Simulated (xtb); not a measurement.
## Run report: C₉H₉CuN₂, geometry relaxation (part 1 of 5)

System: C₉H₉CuN₂ (Cu(pzH)Ph).
Method: GFN-FF (xtb 6.7.1).

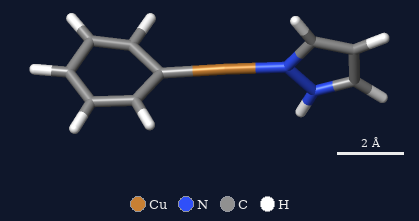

*The starting structure (stick view, seen at a tilt). Sticks mark near contacts.*

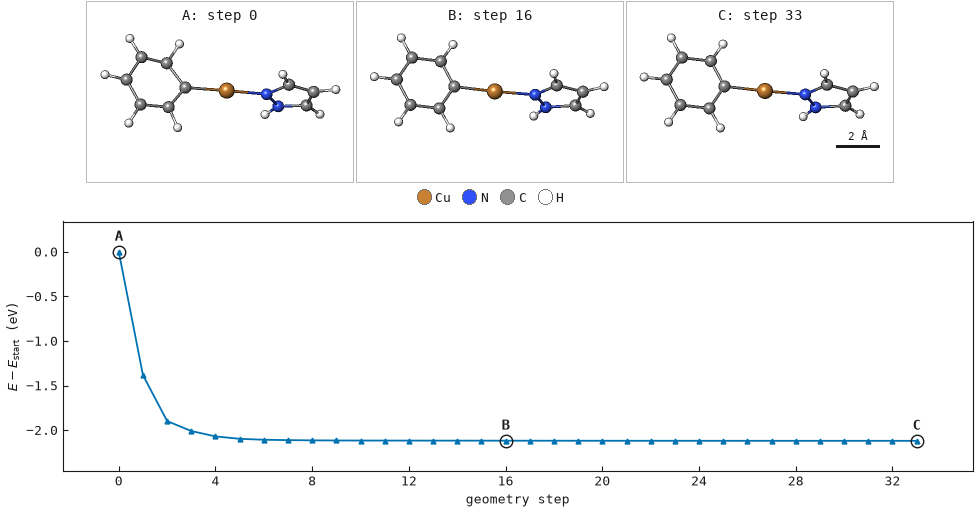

*Frames of the relaxation (ball-and-stick view, seen at a tilt) above the curves, on which the letters mark them (steps are counted from 0).*

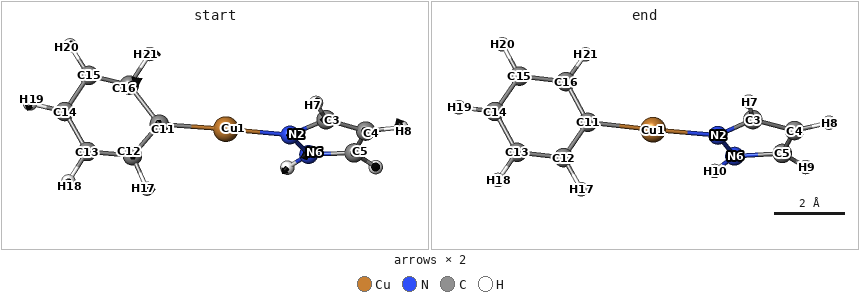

*Before (left) and after (right) the relaxation, at one scale (ball-and-stick view, seen at a tilt). The black arrows give the displacements, magnified 2 times.*

The largest move after the best rigid fit is that of C16, 0.22 Å. Largest moves by element: C 0.22 Å, H 0.20 Å, N 0.14 Å, Cu 0.08 Å. Among the contacts that change: C15–C16 1.255 → 1.382 Å, C16–H21 1.201 → 1.077 Å, C5–H9 1.181 → 1.078 Å, C11–C16 1.462 → 1.376 Å. Among the angles that change: C12–C11–C16 106.8° → 120.4°, C11–C16–C15 131.8° → 119.9°, N2–C3–H7 112.7° → 124.4°. Over 33 geometry steps the energy falls by 2.120 eV. (Atoms are counted from 1 in the order of the input.)

These pictures come from the run below.

### The input (start.xyz)
```
21

Cu    -0.05027     0.03738     0.51675
N     -0.03293    -0.00728     2.41753
C     -0.01150     1.04659     3.26944
C     -0.04387     0.63634     4.52060
C     -0.02391    -0.75202     4.46381
N      0.02375    -1.16945     3.20619
H      0.02184     1.92974     2.79314
H     -0.10076     1.14222     5.46855
H      0.04503    -1.60747     5.27516
H      0.01145    -2.03808     2.75337
C     -0.05734    -0.00471    -1.44168
C     -1.17266    -0.00996    -2.24644
C     -1.18283     0.02309    -3.58806
C     -0.00366     0.15614    -4.26434
C      1.19828     0.26567    -3.56486
C      1.10255     0.07275    -2.32896
H     -2.18073    -0.07661    -1.81705
H     -2.13408    -0.13928    -4.12252
H      0.13591     0.20682    -5.29956
H      2.06392     0.39234    -4.13635
H      2.14003     0.15661    -1.73069
```

Command:
```bash
xtb start.xyz --opt vtight --gff > xtb.out
```

### Output
```
* xtb version 6.7.1
   ID    Z sym.   atoms
    1   29 Cu     1
    2    7 N      2, 6
    3    6 C      3-5, 11-16
    4    1 H      7-10, 17-21

           -------------------------------------------------
          |                Calculation Setup                |
           -------------------------------------------------

          program call               : xtb start.xyz --opt vtight --gff
          coordinate file            : start.xyz
          omp threads                :                     1

          ==================== Thresholds ====================
          CN  :   150.00000
          rep :   500.00000
          disp:  2500.00000
          HB1 :   250.00000
          HB2 :   450.00000

          Pauling EN used:
          Z : 1  EN :  2.20
          Z : 6  EN :  2.55
          Z : 7  EN :  3.04
          Z :29  EN :  1.90
          electric field strengths (au): 0.000

           -------------------------------------------------
          |           Force Field Initialization            |
           -------------------------------------------------

          distances ...
          ----------------------------------------
          generating topology and atomic info file ...
          pair mat ...
          computing topology distances matrix with Floyd-Warshall algo ...
          making topology EEQ charges ...
          #fragments for EEQ constrain: 1
          ----------------------------------------
          generating topology and atomic info file ...
          pair mat ...
          computing topology distances matrix with Floyd-Warshall algo ...
          making topology EEQ charges ...
          #fragments for EEQ constrain: 1
          rings ...
          # BATM   160
          # H in HB   9

  atom   neighbors  erfCN metchar sp-hybrid imet pi  qest     coordinates
    1  Cu      2    1.86   0.06         2    2    0   0.189   -0.094997    0.070638    0.976516
    2  N       3    2.91   0.00         2    0    1  -0.136   -0.062229   -0.013757    4.568470
    3  C       3    3.00   0.00         2    0    1  -0.005   -0.021732    1.977768    6.178346
    4  C       3    2.90   0.00         2    0    1  -0.037   -0.082902    1.202508    8.542696
    5  C       3    3.00   0.00         2    0    1  -0.000   -0.045183   -1.421112    8.435378
    6  N       3    2.89   0.00         3    0    1  -0.157    0.044881   -2.209940    6.058821
    7  H       1    0.98   0.00         0    0    0   0.035    0.041272    3.646680    5.278270
    8  H       1    0.97   0.00         0    0    0   0.036   -0.190409    2.158483   10.334062
    9  H       1    0.95   0.02         0    0    0   0.035    0.085094   -3.037678    9.968608
   10  H       1    0.98   0.00         0    0    0   0.090    0.021637   -3.851413    5.203115
   11  C       3    2.77   0.00         2    0    1  -0.044   -0.108357   -0.008901   -2.724380
   12  C       3    2.87   0.00         2    0    1  -0.036   -2.216006   -0.018822   -4.245156
   13  C       3    2.81   0.00         2    0    1  -0.035   -2.235225    0.043634   -6.780451
   14  C       3    2.91   0.00         2    0    1  -0.034   -0.006916    0.295062   -8.058435
   15  C       3    2.81   0.00         2    0    1  -0.035    2.264421    0.502044   -6.736609
   16  C       3    2.90   0.00         2    0    1  -0.036    2.083518    0.137478   -4.401097
   17  H       1    0.97   0.00         0    0    0   0.034   -4.120982   -0.144772   -3.433727
   18  H       1    0.97   0.01         0    0    0   0.034   -4.032827   -0.263201   -7.790434
   19  H       1    0.98   0.00         0    0    0   0.034    0.256833    0.390833  -10.014717
   20  H       1    0.98   0.00         0    0    0   0.034    3.900244    0.741415   -7.816569
   21  H       1    0.93   0.02         0    0    0   0.034    4.044071    0.295950   -3.270530

          #atoms :   21
          #bonds :   22
          #angl  :   34
          #tors  :   55
          #nmol  :   1
          #optfrag :   1
           -------------------------------------------------
          |                   G F N - F F                   |
          |          A general generic force-field          |
          |                  Version 1.0.3                  |
           -------------------------------------------------
          Number of HB bonds (bound hydrogen)     1836
          Number of HB bonds (unbound hydrogen)   408
          Number of XB bonds                      0

 E+G (total)                   0 d,  0 h,  0 min,  0.001 sec
 distance/D3 list               ...        0 min,  0.000 sec (  0.459%)
 non bonded repulsion           ...        0 min,  0.000 sec (  5.415%)
 dCN                            ...        0 min,  0.000 sec (  2.308%)
 EEQ energy and q               ...        0 min,  0.000 sec (  4.505%)
 D3                             ...        0 min,  0.000 sec (  8.083%)
 EEQ gradient                   ...        0 min,  0.000 sec (  1.286%)
 bonds                          ...        0 min,  0.000 sec (  9.793%)
 bend and torsion               ...        0 min,  0.000 sec (  7.405%)
 bonded ATM                     ...        0 min,  0.000 sec (  4.261%)
 HB/XB (incl list setup)        ...        0 min,  0.001 sec ( 54.328%)

         :::::::::::::::::::::::::::::::::::::::::::::::::::::
         ::                     SUMMARY                     ::
         :::::::::::::::::::::::::::::::::::::::::::::::::::::
         :: total energy              -4.123262841940 Eh    ::
         :: gradient norm              0.344311915608 Eh/a0 ::
         ::.................................................::
         :: bond energy               -4.437092791870 Eh    ::
         :: angle energy               0.037934450462 Eh    ::
         :: torsion energy             0.002615661571 Eh    ::
         :: repulsion energy           0.310740865430 Eh    ::
         :: electrostat energy        -0.021121774393 Eh    ::
         :: dispersion energy         -0.013571778274 Eh    ::
         :: HB energy                 -0.000005645964 Eh    ::
         :: XB energy                  0.000000000000 Eh    ::
         :: bonded atm energy         -0.002761828902 Eh    ::
         :: external energy            0.000000000000 Eh    ::
         :: add. restraining           0.000000000000 Eh    ::
         :: total charge              -0.000000000000 e     ::
         :::::::::::::::::::::::::::::::::::::::::::::::::::::

      -----------------------------------------------------------
     |                   =====================                   |
     |                        A N C O P T                        |
     |                   =====================                   |
     |               Approximate Normal Coordinate               |
     |                Rational Function Optimizer                |
      -----------------------------------------------------------
      -----------------------------------------------------------
     |                   =====================                   |
     |                        A N C O P T                        |
     |                   =====================                   |
     |               Approximate Normal Coordinate               |
     |                Rational Function Optimizer                |
      -----------------------------------------------------------

          ...................................................
          :                      SETUP                      :
          :.................................................:
          :   optimization level         verytight          :
          :   max. optcycles                   420          :
          :   ANC micro-cycles                  20          :
          :   degrees of freedom                57          :
          :.................................................:
          :   RF solver                   davidson          :
          :   write xtbopt.log                true          :
          :   linear?                        false          :
          :   energy convergence         0.1000000E-06 Eh   :
          :   grad. convergence          0.2000000E-03 Eh/α :
          :   maxmium RF displ.          1.0000000          :
          :   Hlow (freq-cutoff)         0.1000000E-01      :
          :   Hmax (freq-cutoff)         5.0000000          :
          :   S6 in model hess.         20.0000000          :
          ...................................................

generating ANC from exact Hessian ...
Using GFN-FF Lindh-Hessian
 Shifting diagonal of input Hessian by    9.9754379085655633E-003
 Lowest  eigenvalues of input Hessian
    0.000000    0.000000    0.000000    0.000000    0.000000    0.000000
    0.010000    0.010009    0.011411    0.019839    0.029277    0.032970
    0.034384    0.056262    0.066533    0.079766    0.112243    0.118774
 Highest eigenvalues
    2.783523    2.960446    3.006083    3.038054    3.103146   14.677027

........................................................................
.............................. CYCLE    1 ..............................
........................................................................
     iter. time                 ...        0 min,  0.001 sec
 * total energy  :    -4.1232628 Eh     change        0.0000000E+00 Eh
   gradient norm :     0.3443119 Eh/α   predicted     0.0000000E+00 (   0.00%)
   displ. norm   :     0.2797472 α      lambda       -0.7036781E-01
   maximum displ.:     0.1047463 α      in ANC's #37, #13, #28, ...

........................................................................
.............................. CYCLE    2 ..............................
........................................................................
     iter. time                 ...        0 min,  0.001 sec
 * total energy  :    -4.1740902 Eh     change       -0.5082736E-01 Eh
   gradient norm :     0.1738227 Eh/α   predicted    -0.3794458E-01 ( -25.35%)
   displ. norm   :     0.2657671 α      lambda       -0.3108588E-01
   maximum displ.:     0.0902994 α      in ANC's #14, #13, #5, ...

........................................................................
.............................. CYCLE    3 ..............................
........................................................................
     iter. time                 ...        0 min,  0.001 sec
 * total energy  :    -4.1930207 Eh     change       -0.1893045E-01 Eh
   gradient norm :     0.0582840 Eh/α   predicted    -0.1664335E-01 ( -12.08%)
   displ. norm   :     0.1887262 α      lambda       -0.5844573E-02
   maximum displ.:     0.0953076 α      in ANC's #5, #14, #20, ...

........................................................................
.............................. CYCLE    4 ..............................
........................................................................
     iter. time                 ...        0 min,  0.001 sec
 * total energy  :    -4.1971252 Eh     change       -0.4104563E-02 Eh
   gradient norm :     0.0371069 Eh/α   predicted    -0.3026427E-02 ( -26.27%)
   displ. norm   :     0.2128188 α      lambda       -0.3255821E-02
   maximum displ.:     0.1354265 α      in ANC's #5, #24, #14, ...

........................................................................
.............................. CYCLE    5 ..............................
........................................................................
     iter. time                 ...        0 min,  0.001 sec
 * total energy  :    -4.1993410 Eh     change       -0.2215771E-02 Eh
   gradient norm :     0.0276033 Eh/α   predicted    -0.1701656E-02 ( -23.20%)
   displ. norm   :     0.1623873 α      lambda       -0.1465221E-02
   maximum displ.:     0.1107733 α      in ANC's #5, #24, #2, ...

........................................................................
.............................. CYCLE    6 ..............................
........................................................................
     iter. time                 ...        0 min,  0.001 sec
 * total energy  :    -4.2003284 Eh     change       -0.9874223E-03 Eh
   gradient norm :     0.0172098 Eh/α   predicted    -0.7519799E-03 ( -23.84%)
   displ. norm   :     0.0908259 α      lambda       -0.6003189E-03
   maximum displ.:     0.0555542 α      in ANC's #5, #24, #8, ...

........................................................................
.............................. CYCLE    7 ..............................
........................................................................
     iter. time                 ...        0 min,  0.001 sec
 * total energy  :    -4.2007230 Eh     change       -0.3945745E-03 Eh
   gradient norm :     0.0091662 Eh/α   predicted    -0.3032571E-03 ( -23.14%)
   displ. norm   :     0.0453954 α      lambda       -0.2138566E-03
   maximum displ.:     0.0278906 α      in ANC's #24, #22, #8, ...
```

The xtb run behind this (21 atoms in its input) took 0.1 s of wall time on one thread of Intel Xeon at 2.5 GHz (Skylake/Cascade Lake). The host was shared with other jobs.
